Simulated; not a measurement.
The calculation's input:

```
crystal:
  periodic: [false, false, false]
  atoms:
    - {symbol: C, position_ang: [-0.955619, -0.288901, -0.306096]}
    - {symbol: C, position_ang: [0.097913, -1.147501, -0.182811]}
    - {symbol: C, position_ang: [1.305069, -1.142886, -1.048734]}
    - {symbol: Cu, position_ang: [-0.016695, 1.094442, 0.938171]}
    - {symbol: H, position_ang: [-1.862847, -0.438509, 0.281566]}
    - {symbol: H, position_ang: [-1.055187, 0.344035, -1.191739]}
    - {symbol: H, position_ang: [0.082430, -1.872439, 0.634526]}
    - {symbol: H, position_ang: [1.475171, -2.134313, -1.490263]}
    - {symbol: H, position_ang: [1.220562, -0.413272, -1.861714]}
    - {symbol: H, position_ang: [2.207342, -0.899440, -0.466345]}
basis:
  gaussian: {orbitals: def2-TZVPD}
hamiltonian: {xc: pbe0}
magnetization: {spin_polarized: true, initial_magnetization: 1}
output: {forces: true, orbitals: {seedname: orbitals}}
```

Launched as:

```sh
dft run input.yaml --threads 2 --pin off --max-ram 4350MiB --events-out events.jsonl --progress --plain --runs-dir runs
```

Geometry: PBE0-D3(BJ)/pcseg-1.

Theory: isolated molecule in a Gaussian basis; Kohn-Sham density functional theory, functional PBE0.

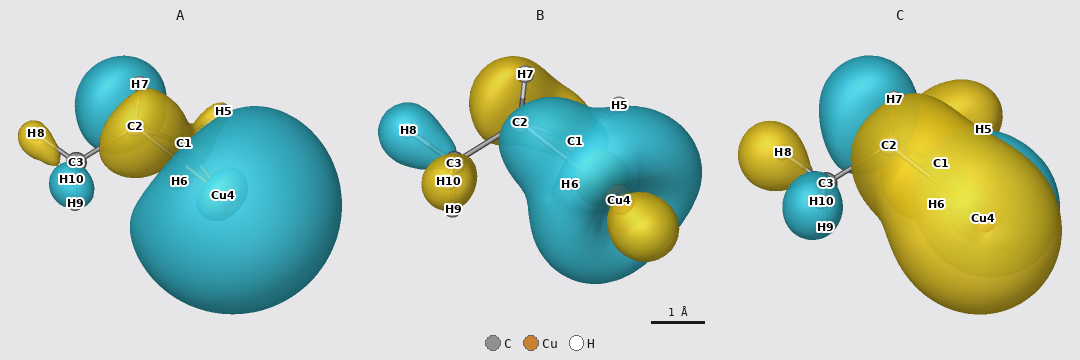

C₃H₆Cu (doublet). Three frontier orbitals at ±0.06 Å⁻³ᐟ² (yellow and cyan are the two phases), in no order.

Which picture is the HOMO−1, the HOMO and the LUMO? All are α orbitals.

Answer. B is the HOMO−1 (α) (−7.00 eV). By Hirshfeld shares it lies mainly on Cu4 (about 85 %) and C2 (about 5 %). A is the HOMO (α) (−4.05 eV). Its weight (Hirshfeld) is mainly on Cu4 (about 75 %) and C2 (about 10 %). C is the LUMO (α) (−1.17 eV). By Hirshfeld shares it lies mainly on Cu4 (about 35 %), C1 (about 25 %) and C2 (about 20 %).

What is the gap between the highest occupied and lowest empty α orbitals?

Answer. 2.88 eV between the orbital energies.

Cost: the run behind this (10 atoms in its input) needed 14 s of wall time on 2 threads of Arm Neoverse V1. The host was shared, and the program was a development build.
